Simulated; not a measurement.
# YSb: zone-centre modes as displacements

YSb, hexagonal, space group P6₃/mmc (No. 194). Drawn are two of the zone-centre modes. The arrows give direction and relative size of each atom's displacement. Modes computed with PBEsol by linear response (a plane-wave cutoff of 1088 eV and 10 × 10 × 6 k-points), at the computed lattice constants.

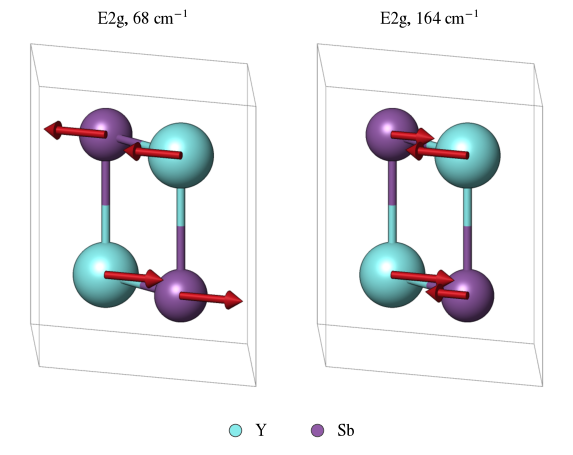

- The E2g mode at 68 cm⁻¹ is twofold, so the motion can also point elsewhere; in it Sb has 61 % of the kinetic energy.
- The E2g mode at 164 cm⁻¹ is twofold, so the motion can also point elsewhere; in it Y has 61 % of the kinetic energy.

This is a hypothetical crystal: its structure was drawn up for calculations, not measured.

Run time: 8.8 min on 4 threads of Arm Neoverse V2, shared host (DFPT phonons, PBEsol, YSb, 4 atoms, k-mesh 10×10×6, cutoff 1088.5 eV).
